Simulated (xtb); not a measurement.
Property calculation of CH4O3W

- system: CH4O3W (W(CH)(OH)3), SMILES [CH]#[W]([OH])([OH])[OH]
- method: GFN2-xTB (xtb 6.7.1)

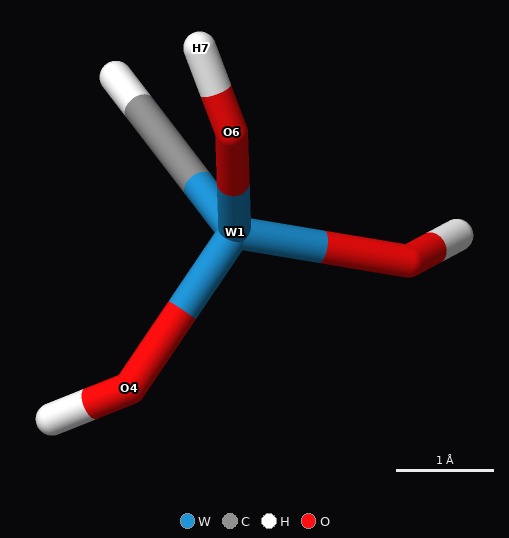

The structure as given in the input (stick view, seen at a tilt; atoms are numbered from 1 in the order of the input). Sticks mark near contacts.

### The input (mol.json)
```
{
 "schema_name": "qcschema_molecule",
 "schema_version": 2,
 "symbols": [
  "W",
  "C",
  "H",
  "O",
  "H",
  "O",
  "H",
  "O",
  "H"
 ],
 "geometry": [
  -0.00431613,
  -0.00436149,
  -0.31681636,
  0.04187633,
  0.01982323,
  2.83198136,
  0.07619376,
  0.0317285,
  4.86795339,
  3.4302233,
  0.84189567,
  -1.32392701,
  4.99480315,
  1.2294596,
  -0.46313786,
  -2.48066994,
  2.55844729,
  -1.23902161,
  -3.56474913,
  3.71102905,
  -0.32490439,
  -1.0105575,
  -3.41690451,
  -1.23607364,
  -1.44685747,
  -4.95230699,
  -0.34650396
 ],
 "molecular_charge": 0,
 "molecular_multiplicity": 1
}
```

Launched with:
```bash
xtb mol.json --dipole --ceh | tee mol.out
```

### What the program printed
```
* xtb version 6.7.1
   ID    Z sym.   atoms
    1   74 W      1
    2    6 C      2
    3    1 H      3, 5, 7, 9
    4    8 O      4, 6, 8

           -------------------------------------------------
          |                Calculation Setup                |
           -------------------------------------------------

          program call               : xtb mol.json --dipole --ceh
          coordinate file            : mol.json
          omp threads                :                     1

------------------------------------
 Calculation of CEH charges
 CEH charges written to ceh.charges
------------------------------------

           -------------------------------------------------
          |                 G F N 2 - x T B                 |
           -------------------------------------------------

      * Hamiltonian:
        H0-scaling (s, p, d)           1.850000    2.230000    2.230000
        zeta-weighting                 0.500000
      * Dispersion:
        s8                             2.700000
        a1                             0.520000
        a2                             5.000000
        s9                             5.000000
      * Repulsion:
        kExp                           1.500000    1.000000
        rExp                           1.000000
      * Coulomb:
        alpha                          2.000000
        third order                    shell-resolved
        anisotropic                    true
        a3                             3.000000
        a5                             4.000000
        cn-shift                       1.200000
        cn-exp                         4.000000
        max-rad                        5.000000

          ...................................................
          :                      SETUP                      :
          :.................................................:
          :  # basis functions                  30          :
          :  # atomic orbitals                  29          :
          :  # shells                           15          :
          :  # electrons                        32          :
          :  max. iterations                   250          :
          :  Hamiltonian                  GFN2-xTB          :
          :  restarted?                      false          :
          :  GBSA solvation                  false          :
          :  PC potential                    false          :
          :  electronic temp.          300.0000000     K    :
          :  accuracy                    1.0000000          :
          :  -> integral cutoff          0.2500000E+02      :
          :  -> integral neglect         0.1000000E-07      :
          :  -> SCF convergence          0.1000000E-05 Eh   :
          :  -> wf. convergence          0.1000000E-03 e    :
          :  Broyden damping             0.4000000          :
          :  net charge                          0          :
          :  unpaired electrons                  0          :
          ...................................................

 iter      E             dE          RMSdq      gap      omega  full diag
   1     -6.9323230 -0.693232E+01  0.265E+01    2.13       0.0  T
   2     -9.7161439 -0.278382E+01  0.338E+01   14.61       1.0  T
   3    -14.3241694 -0.460803E+01  0.175E+01    7.76       1.0  T
   4    -16.4945507 -0.217038E+01  0.131E+01    4.28       1.0  T
   5    -16.5245052 -0.299545E-01  0.130E+01    4.23       1.0  T
   6    -18.2875692 -0.176306E+01  0.206E+01    2.38       1.0  T
   7    -11.2064908  0.708108E+01  0.248E+01    2.12       1.0  T
   8    -18.5892835 -0.738279E+01  0.570E+00    1.58       1.0  T
   9    -18.7933941 -0.204111E+00  0.891E+00    2.20       1.0  T
  10    -18.7682217  0.251724E-01  0.107E+01    2.21       1.0  T
  11    -18.8737806 -0.105559E+00  0.396E+00    2.14       1.0  T
  12    -18.8791820 -0.540136E-02  0.216E+00    2.11       1.0  T
  13    -18.8898228 -0.106408E-01  0.187E+00    2.02       1.0  T
  14    -18.8917795 -0.195676E-02  0.148E+00    2.03       1.0  T
  15    -18.8936427 -0.186320E-02  0.110E+00    2.08       1.0  T
  16    -18.8939076 -0.264834E-03  0.953E-01    2.10       1.0  T
  17    -18.8945555 -0.647884E-03  0.269E-01    2.15       1.0  T
  18    -18.8945546  0.897997E-06  0.146E-01    2.15       1.0  T
  19    -18.8944888  0.657370E-04  0.131E-01    2.16       1.0  T
  20    -18.8945719 -0.830822E-04  0.111E-01    2.17       1.0  T
  21    -18.8946308 -0.589227E-04  0.543E-02    2.17       1.0  T
  22    -18.8946353 -0.448117E-05  0.954E-03    2.17       3.5  T
  23    -18.8946358 -0.454881E-06  0.846E-03    2.17       3.9  T
  24    -18.8946363 -0.550057E-06  0.384E-03    2.17       8.7  T
  25    -18.8946363 -0.233972E-07  0.540E-04    2.17      61.7  T
  26    -18.8946363 -0.169506E-08  0.205E-04    2.17     162.5  T

   *** convergence criteria satisfied after 26 iterations ***

         #    Occupation            Energy/Eh            Energy/eV
      -------------------------------------------------------------
         1        2.0000           -0.7283691             -19.8199
       ...           ...                  ...                  ...
        10        2.0000           -0.4791506             -13.0384
        11        2.0000           -0.4605985             -12.5335
        12        2.0000           -0.4603509             -12.5268
        13        2.0000           -0.4507743             -12.2662
        14        2.0000           -0.4022176             -10.9449
        15        2.0000           -0.3342455              -9.0953
        16        2.0000           -0.3341678              -9.0932 (HOMO)
        17                         -0.2543216              -6.9204 (LUMO)
        18                         -0.2538444              -6.9075
        19                         -0.1577795              -4.2934
        20                         -0.1569774              -4.2716
        21                         -0.1391480              -3.7864
       ...                                ...                  ...
        29                          0.8027498              21.8439
      -------------------------------------------------------------
                  HL-Gap            0.0798462 Eh            2.1727 eV
             Fermi-level           -0.2942447 Eh           -8.0068 eV

 SCC (total)                   0 d,  0 h,  0 min,  0.006 sec
 SCC setup                      ...        0 min,  0.000 sec (  0.840%)
 Dispersion                     ...        0 min,  0.000 sec (  0.426%)
 classical contributions        ...        0 min,  0.000 sec (  0.110%)
 integral evaluation            ...        0 min,  0.001 sec ( 13.904%)
 iterations                     ...        0 min,  0.004 sec ( 63.492%)
 molecular gradient             ...        0 min,  0.001 sec ( 20.299%)
 printout                       ...        0 min,  0.000 sec (  0.796%)

         :::::::::::::::::::::::::::::::::::::::::::::::::::::
         ::                     SUMMARY                     ::
         :::::::::::::::::::::::::::::::::::::::::::::::::::::
         :: total energy             -18.684037968267 Eh    ::
         :: gradient norm              0.448707142588 Eh/a0 ::
         :: HOMO-LUMO gap              2.172725484079 eV    ::
         ::.................................................::
         :: SCC energy               -18.894627130156 Eh    ::
         :: -> isotropic ES            0.067655753225 Eh    ::
         :: -> anisotropic ES          0.000904632409 Eh    ::
         :: -> anisotropic XC          0.004916805554 Eh    ::
         :: -> dispersion             -0.005107292250 Eh    ::
         :: repulsion energy           0.210589161889 Eh    ::
         :: add. restraining           0.000000000000 Eh    ::
         :: total charge               0.000000000000 e     ::
         :::::::::::::::::::::::::::::::::::::::::::::::::::::

           -------------------------------------------------
          |                Property Printout                |
           -------------------------------------------------

    * Orbital Energies and Occupations

         #    Occupation            Energy/Eh            Energy/eV
      -------------------------------------------------------------
         1        2.0000           -0.7283691             -19.8199
       ...           ...                  ...                  ...
         4        2.0000           -0.5791370             -15.7591
         5        2.0000           -0.5473143             -14.8932
         6        2.0000           -0.5470360             -14.8856
         7        2.0000           -0.5454226             -14.8417
         8        2.0000           -0.4801017             -13.0642
         9        2.0000           -0.4798205             -13.0566
        10        2.0000           -0.4791506             -13.0384
        11        2.0000           -0.4605985             -12.5335
        12        2.0000           -0.4603509             -12.5268
        13        2.0000           -0.4507743             -12.2662
        14        2.0000           -0.4022176             -10.9449
        15        2.0000           -0.3342455              -9.0953
        16        2.0000           -0.3341678              -9.0932 (HOMO)
        17                         -0.2543216              -6.9204 (LUMO)
        18                         -0.2538444              -6.9075
        19                         -0.1577795              -4.2934
        20                         -0.1569774              -4.2716
        21                         -0.1391480              -3.7864
        22                         -0.0181062              -0.4927
        23                          0.0735117               2.0004
        24                          0.0735827               2.0023
        25                          0.2568907               6.9904
        26                          0.3435859               9.3494
        27                          0.6337311              17.2447
       ...                                ...                  ...
        29                          0.8027498              21.8439
      -------------------------------------------------------------
                  HL-Gap            0.0798462 Eh            2.1727 eV
             Fermi-level           -0.2942447 Eh           -8.0068 eV

     #   Z          covCN         q      C6AA      α(0)
     1  74 W        3.418     0.539   459.612    47.284
     2   6 C        1.879    -0.284    39.806    10.190
     3   1 H        0.926     0.059     2.206     2.323
     4   8 O        1.626    -0.427    21.390     6.243
     5   1 H        0.805     0.322     0.659     1.275
     6   8 O        1.625    -0.427    21.394     6.243
     7   1 H        0.805     0.322     0.658     1.275
     8   8 O        1.626    -0.426    21.384     6.242
     9   1 H        0.805     0.322     0.659     1.275

 Mol. C6AA /au·bohr⁶  :       2018.340807
 Mol. C8AA /au·bohr⁸  :     142891.351334
 Mol. α(0) /au        :         82.349055

Wiberg/Mayer (AO) data.
largest (>0.10) Wiberg bond orders for each atom

 ---------------------------------------------------------------------------
     #   Z sym  total        # sym  WBO       # sym  WBO       # sym  WBO
 ---------------------------------------------------------------------------
     1  74 W    6.975 --     2 C    2.877     8 O    1.295     4 O    1.295
                             6 O    1.295
     2   6 C    3.915 --     1 W    2.877     3 H    0.896
     3   1 H    0.996 --     2 C    0.896
     4   8 O    2.304 --     1 W    1.295     5 H    0.842
     5   1 H    0.896 --     4 O    0.842
     6   8 O    2.303 --     1 W    1.295     7 H    0.842
     7   1 H    0.896 --     6 O    0.842
     8   8 O    2.304 --     1 W    1.295     9 H    0.842
     9   1 H    0.897 --     8 O    0.842
 ---------------------------------------------------------------------------

Topologies differ in total number of bonds
Writing topology from bond orders to xtbtopo.mol

molecular dipole:
                 x           y           z       tot (Debye)
 q only:        0.011      -0.003       0.570
   full:       -0.007      -0.017      -0.760       1.933
molecular quadrupole (traceless):
                xx          xy          yy          xz          yz          zz
 q only:        3.706       0.039       3.743      -0.192       0.004      -7.449
  q+dip:        2.861       0.062       2.917      -0.164       0.055      -5.778
   full:        3.244       0.062       3.301      -0.183       0.049      -6.545

           -------------------------------------------------
          | TOTAL ENERGY              -18.684037968267 Eh   |
          | GRADIENT NORM               0.448707142588 Eh/α |
          | HOMO-LUMO GAP               2.172725484079 eV   |
           -------------------------------------------------

------------------------------------------------------------------------
------------------------------------------------------------------------
 total:
 *  cpu-time:     0 d,  0 h,  0 min,  0.013 sec
 * ratio c/w:     0.960 speedup
 SCF:
 *  cpu-time:     0 d,  0 h,  0 min,  0.005 sec
 * ratio c/w:     0.961 speedup
```

### Key numbers

- outcome: converged
- electrons treated: 32
- total energy: −18.684038 hartree
- dispersion energy: −0.005107 hartree
- basis functions: 30
- HOMO: −9.09 eV
- LUMO: −6.92 eV
- dipole moment: 1.93 D
- hardware: 1 thread of Intel Xeon (Granite Rapids), 64 GiB of memory available, shared host
- peak memory: 0.068 GiB
